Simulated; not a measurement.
## Single-point calculation of TaS2

- system: TaS2 (slab, 3 atoms in the cell)
- method: DFT, PBE, norm-conserving pseudopotentials, the program's default files, scalar-relativistic, no spin polarisation

It belongs to a series of runs on one base structure; here: norm-conserving files. Figures and captions count atoms from 1; the log counts them from 0 in places.

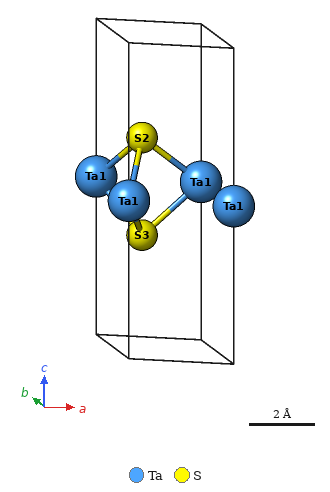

Figure 1. The input geometry (ball-and-stick view of the cell of the calculation, with the vacuum cut short, seen slightly off an axis; atoms are numbered from 1 in the order of the input). An atom can appear more than once, as a periodic image.

## Results in brief

```tsv
quantity	value
outcome	converged
electrons treated	39
free energy	−8668.9865 eV
Fermi energy	−0.242 eV
largest force (length of the vector)	0.002 eV/Å
hardware	1 thread of Intel Xeon (Granite Rapids), 32 GiB of memory available, shared host
wall time	12 s
peak memory	0.61 GiB
```

Spin–orbit coupling is left out, which matters for Ta. The cell holds an odd number of electrons but the run has no spin polarisation, so a band is left half filled.

## The input
```yaml
crystal:
  lattice:
    - [3.3409741974, 0.0, 0.0]
    - [-1.6704870987, 2.8933685284, 0.0]
    - [0.0, 0.0, 19.1261]
  atoms:
    - { symbol: Ta, position: [0.0, 0.0, 0.5] }
    - { symbol: S, position: [0.3333333333, 0.6666666667, 0.5817221604] }
    - { symbol: S, position: [0.3333333333, 0.6666666667, 0.4182778396] }
kpoints:
  mp_grid: { grid: [12, 12, 1] }
scf:
  occupations: { method: fermi_dirac, width: 0.05 }
hamiltonian:
  xc: pbe
  pseudopotentials: { kind: nc }
output:
  forces: true
  stress: true
  eigenvalues: true
efield:
  axis: 3
  amplitude: 0
  dipole_correction: true
```

Run as:
```bash
dft run input.yaml --threads 1 --pin off --max-ram 3584MiB --backend cpu --events-out ev --progress --plain --runs-dir out
```

## The program's output
```
Engine: dft, x86_64-unknown-linux-gnu
Pseudopotentials: kind: nc
Pseudopotential: Ta, nc, valence charge 27, recommended cutoff 1000 eV (normal), Ta.nc.paw
Pseudopotential: S, nc, valence charge 6, recommended cutoff 770 eV (normal), S.nc.paw (PseudoDojo's, or run here from an input of PseudoDojo's: the run reads no file of this project's for it)
Functional definition: PBE
  parameter kappa = 0.804
  parameter beta = 0.06672455060314922
  exchange = pbe_x(kappa = kappa, mu = beta*pi^2/3)
  correlation = pbe_c(beta = beta)
Crystal: 3 atoms, lattice volume = 184.886 Å³
Basis set: ecut = 1000 eV, 13305 PW (Γ), exchange–correlation on 72×72×400 points (8 copies of the dense FFT grid, shifted against one another)
Bands: 24, of which v1, the nominal top of the filled ones, is band 20 counted from 1 (19 counted from 0)
Symmetry: 6 space group operations
k-points: 19 of 144 (time reversal used)
Non-local potential: Ta, projectors of the file, l = 0: 2, l = 1: 2, l = 2: 2, l = 3: 2
Non-local potential: S, projectors of the file, l = 0: 2, l = 1: 2, l = 2: 2
Initial density: superposition of atomic densities (neutral atoms: chi_scale 0, normalization atom)
Initial wavefunctions: pseudopotential atomic-orbital guess
Functional: x = pbe(κ = 0.804, μ = 0.2195149727645171), c = pbe(β = 0.06672455060314922)
SCF iter   1: F=—  HF=-8669.604811 eV  |F-HF|=—  |Δ(HF+E_count)|=         —  Δρ=2.87e-2  dr2=2.19e0  ethr=3.10e-3  p=-0.000 e·Å  D=-3.25e-14 V/Å  ΔV_dip=0.00 eV  dr2_dipole=2.34e-7  V_vac-E_F(+/−)=6.67/6.67 eV  ⟨swp⟩=11.0  Hψ=2990  notcnv=0
efield: sawtooth ramp at fractional position 0.9500 (placed from the atoms, in the widest stretch of the axis that holds none; the zero of the levels goes with the place), width 0.1000; the density the first Hamiltonian is built on has a dipole p = -0.000 e·Å; the dipole correction subtracts the counter field D = -3.25e-14 V/Å, which shifts the + side's vacuum level by +0.00 eV against the − side's; the planar-averaged density in the ramp window peaks in size at 1.0e-7 e/Å³
preconditioner: auto → LDOS  [metal: Δε(μ)=0.036 eV  Ē_g=15.129 eV  σ=0.050 eV  W_gap=0.18  n_scr=12 (ndim 8)  ℏωp=15.2 eV  f_vac=0.656  D(μ)=2.33/eV (n_scr^D=8)  β→1.0]
SCF iter   2: F=—  HF=-8669.004125 eV  |F-HF|=—  |Δ(HF+E_count)|=   6.01e-1  Δρ=1.06e-2  dr2=1.74e-1  ethr=3.10e-3  p=-0.000 e·Å  D=-4.55e-5 V/Å  ΔV_dip=0.00 eV  dr2_dipole=3.04e-7  V_vac-E_F(+/−)=5.53/5.53 eV  ⟨swp⟩=3.9  Hψ=1201  notcnv=0
SCF iter   3: F=—  HF=-8668.989465 eV  |F-HF|=—  |Δ(HF+E_count)|=   1.47e-2  Δρ=3.52e-3  dr2=2.19e-2  ethr=4.46e-4  p=0.000 e·Å  D=1.42e-5 V/Å  ΔV_dip=-0.00 eV  dr2_dipole=4.00e-9  V_vac-E_F(+/−)=5.93/5.93 eV  ⟨swp⟩=3.0  Hψ=730  notcnv=0
SCF iter   4: F=—  HF=-8668.986709 eV  |F-HF|=—  |Δ(HF+E_count)|=   2.76e-3  Δρ=5.74e-4  dr2=5.02e-4  ethr=5.61e-5  p=-0.000 e·Å  D=-5.96e-6 V/Å  ΔV_dip=0.00 eV  dr2_dipole=1.05e-15  V_vac-E_F(+/−)=5.91/5.91 eV  ⟨swp⟩=2.3  Hψ=749  notcnv=0
SCF iter   5: F=—  HF=-8668.986791 eV  |F-HF|=—  |Δ(HF+E_count)|=   8.21e-5  Δρ=1.13e-4  dr2=2.57e-5  ethr=1.29e-6  p=0.000 e·Å  D=1.80e-6 V/Å  ΔV_dip=-0.00 eV  dr2_dipole=1.11e-11  V_vac-E_F(+/−)=5.93/5.93 eV  ⟨swp⟩=2.8  Hψ=923  notcnv=0
SCF iter   6: F=—  HF=-8668.986497 eV  |F-HF|=—  |Δ(HF+E_count)|=   2.94e-4  Δρ=2.86e-5  dr2=1.20e-6  ethr=6.58e-8  p=-0.000 e·Å  D=-9.09e-8 V/Å  ΔV_dip=0.00 eV  dr2_dipole=5.27e-13  V_vac-E_F(+/−)=5.92/5.92 eV  ⟨swp⟩=2.3  Hψ=747  notcnv=0
SCF iter   7: F=-8668.986499 eV  HF=-8668.986499 eV  |F-HF|=5.51e-8  |Δ(HF+E_count)|=   1.31e-6  Δρ=5.42e-6  dr2=2.57e-8  ethr=2.56e-10  p=0.000 e·Å  D=6.11e-9 V/Å  ΔV_dip=-0.00 eV  dr2_dipole=4.18e-17  V_vac-E_F(+/−)=5.92/5.92 eV  ⟨swp⟩=10.3  Hψ=2856  notcnv=0
SCF 1 converged in 7 iterations: F = -8668.986499 eV  dr2 = 2.57e-8
```

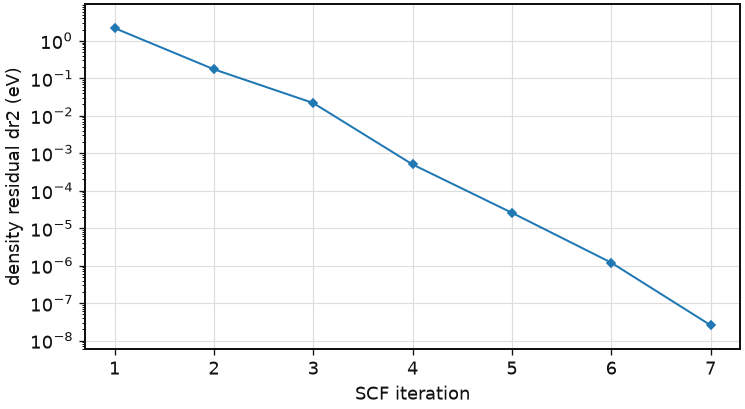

Figure 2. Convergence of the self-consistent field: density residual dr2 against the SCF iteration. The residual falls at every step.

```
SCF converged after 7 iterations
Free energy (F): -8668.986499 eV
Harris-Foulkes:  -8668.986499 eV  (|F-HF|=5.51e-8)
Internal energy: -8668.967068 eV  (E = F + TS)
E sigma→0 (E₀):  -8668.976783 eV
Entropy (-TS):   -0.019431 eV (-6.477 meV/atom)
Fermi energy:    -0.241657 eV
Dipole field:    D = 0.000000 V/Å  (p = 0.000000 e·Å, saw-weighted, corrected)
Work function:   Φ+ = 5.9244 eV   Φ− = 5.9244 eV
Levels:          The Fermi level and band energies are counted from a zero that moves with the ramp; work functions are not
--- Per-component energies (eV) ---
  E_band       = -717.737102
  E_kinetic    = 3766.351480
  E_local      = -36788.895189  (includes V_loc(G=0)·N_el)
  E_nonlocal   = -1576.530487
  E_hartree    = 17386.543637
  E_xc         = -1510.774379
  E_vxc        = -891.751349  (∫ρ·V_xc dr)
  E_efield     = 0.000000  (sawtooth field / dipole correction)
  E_vefield    = 0.000000  (∫n·V_field dr)
  E_ewald      = 10054.337870
  E_smearing   = -0.019431  (= −TS)
  E_closure    = 0.000000  (closes the sum)
  Σ components = -8668.986499   (vs F -8668.986499, Δ=0.00e0)
--- Forces (eV/Å), atoms counted from 1 ---
  atom   1  Ta    -0.00000000    -0.00000000     0.00000056
  atom   2  S     -0.00000000    -0.00000000     0.00230947
  atom   3  S     -0.00000000    -0.00000000    -0.00230936
  max |Σ_I F_I| component: 6.70e-7 eV/Å
--- Stress (GPa, compression-positive) ---
        0.010364       0.000000      -0.000000
       -0.000000       0.010364       0.000000
       -0.000000       0.000000       0.006122
  P = ⅓ Tr σ = 0.0089 GPa (0.089 kbar)
--- Band table (eV; the first three rows and the last of 19) ---
  k-point 0: bands = ["-68.2473", "-34.7476", "-34.6318", "-34.6318", "-20.1487", "-20.1191", "-20.0927", "-20.0824", "-20.0824", "-20.0756", "-20.0756", "-14.2363", "-12.6898", "-5.7825", "-2.6845", "-2.6845", "-1.7674", "-1.5631", "-1.5631", "0.7869", "2.9866", "2.9866", "3.0803", "3.0803"]
  k-point 1: bands = ["-68.2464", "-34.7439", "-34.6519", "-34.6364", "-20.1475", "-20.1203", "-20.0923", "-20.0826", "-20.0819", "-20.0762", "-20.0757", "-14.1406", "-12.6610", "-5.6647", "-2.9802", "-2.5981", "-2.1862", "-1.7184", "-1.3435", "0.6849", "2.9185", "2.9341", "3.0180", "3.1935"]
  k-point 2: bands = ["-68.2440", "-34.7336", "-34.7063", "-34.6490", "-20.1441", "-20.1236", "-20.0912", "-20.0828", "-20.0804", "-20.0779", "-20.0761", "-13.8701", "-12.5796", "-5.3444", "-3.6556", "-2.7918", "-2.3638", "-2.0854", "-1.3230", "0.3219", "2.7513", "2.8970", "3.0108", "3.6869"]
  k-point 18: bands = ["-68.2325", "-34.8524", "-34.8176", "-34.6843", "-20.1390", "-20.1279", "-20.0841", "-20.0825", "-20.0824", "-20.0813", "-20.0765", "-12.3099", "-12.0880", "-5.1657", "-4.9036", "-4.1171", "-3.7071", "-2.9552", "-2.0001", "0.4329", "2.0898", "4.0023", "4.4569", "5.5488"]
```
